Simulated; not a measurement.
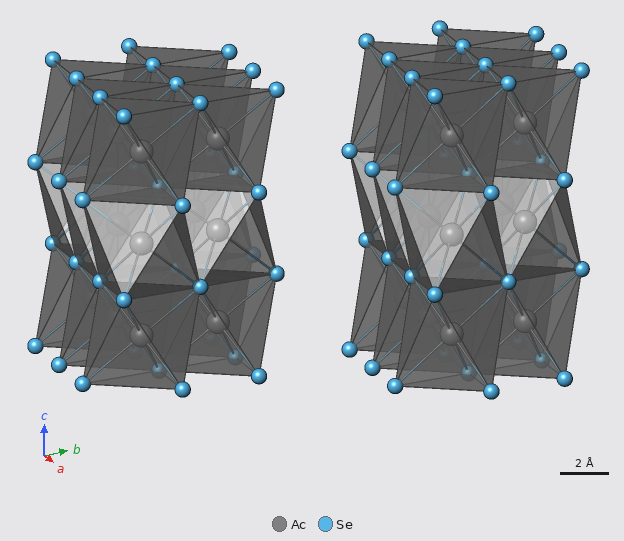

Two geometries of a crystal of AcSe (built on the NiAs type) (coarse preliminary run), drawn at one scale. One is the start of a relaxation, the other its converged end. A polyhedral model of the cell of the calculation, repeated 2 × 1 × 1 with one cell outlined, seen slightly off an axis.

Computed with DFT PBE, scalar-relativistic, plane waves, PAW. Set-up: plane-wave cutoff 600 eV; k-point mesh 4 × 4 × 4; occupations gaussian; smearing width 0.05 eV; no spin polarisation; cell relaxed at fixed volume; force threshold 0.04 eV/Å; at most 40 steps.

> Which geometry has the lower energy?

The right one is the relaxed one. Case: volume 32.617 Å^3/atom. Over 3 accepted moves (4 points after the start) the energy falls by 23.6 meV per atom. All forces vanish by symmetry, so only the cell relaxes. The pressure goes from 0.06 to −0.87 GPa. The SCF was repeated once at an unchanged geometry on a basis and grid sized afresh for the cell, which shifted the energy by less than 0.05 meV per atom at most. The atoms keep their places relative to the cell (all moves are under 0.005 Å). The drawn cell changes at constant volume: a = b 4.382 → 4.216 Å (−3.8 %), c 7.846 → 8.476 Å (+8.0 %). Among the contacts that change: Ac–Se 3.201 → 3.227 Å. Bond angles that change, for instance: Ac–Se–Ac 75.6° → 82.1°, Se–Ac–Se 93.6° → 98.4°, Se–Ac–Se 86.4° → 81.6°. The space group stays P6_3/mmc (No. 194).

The PBE fixed-volume relaxation behind this (4 atoms in its input) needed 28 s on 2 threads of Arm Neoverse V1, with a peak memory of 0.72 GiB. The command was `dft run input.yaml --threads 2 --pin off --max-ram 3072MiB --backend cpu --events-out ev --progress --plain --runs-dir out`. The host was shared, so the time is rough. The program was a development build.
